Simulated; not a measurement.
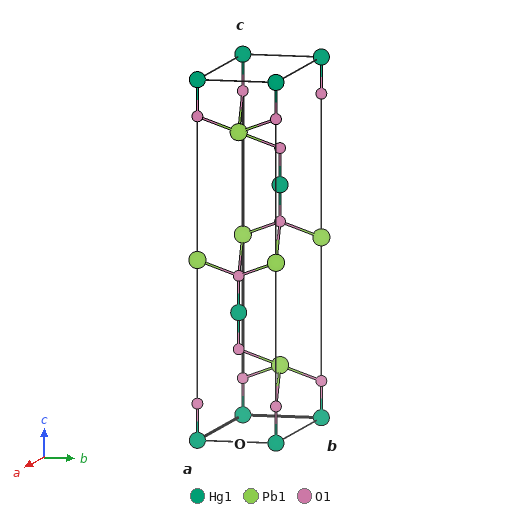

One unit cell; atoms that symmetry makes equivalent share a colour (atoms on faces, edges and corners are repeated). Crystal: HgPbO₂, coordinates from a relaxation with DFT PBE, scalar-relativistic, plane waves, PAW; the starting structure was generated, so it need not be a known form of this composition. Geometry calculated from the standardised cell; symmetry tolerance 0.002 Å.

a = 3.918 Å, b = 3.918 Å, c = 19.509 Å, α = 90.00°, β = 90.00°, γ = 120.00°; space group No. 166, R-3m, hexagonal axes.

One atom of each site: Hg1 (0, 0, 0); Pb1 (2/3, 1/3, 5/6); O1 (1/3, 2/3, 0.768).

Q: Give the multiplicity, Wyckoff letter and site symmetry of each site.

A:
```csv
site,Wyckoff,symmetry
Hg1,3a,-3m
Pb1,3b,-3m
O1,6c,3m
```

Q: How many free positional parameters does the structure have?

A: 1: Hg1 0, Pb1 0, O1 1.

Cost: the PBE cell relaxation behind this (4 atoms in its input) took 16 s of wall time on one thread (processor not recorded). The program was a development build.
